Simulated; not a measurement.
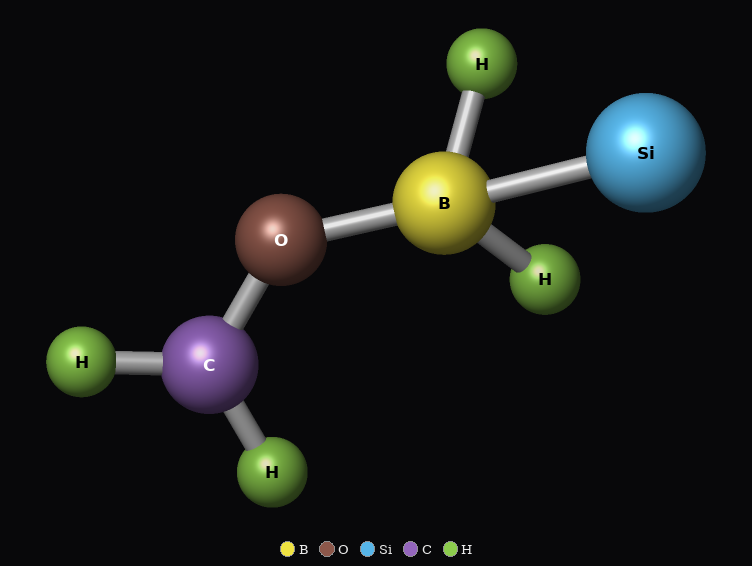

Charge +1, singlet. The computed structure is the end point of a PBE0-D4/def2-TZVP optimisation. No frequency run is at hand to confirm it as a minimum. Level of theory: RHF-CCSD(T), frozen core/def2-TZVPP.

Computed properties:

The species is CH4BOSi(+).
- T1 diagnostic: 0.025

Run time: the CCSD(T)/def2-TZVPP run behind this (8 atoms in its input) took 36 s on 2 threads of Arm Neoverse V2. The host was shared, and the program was a development build.
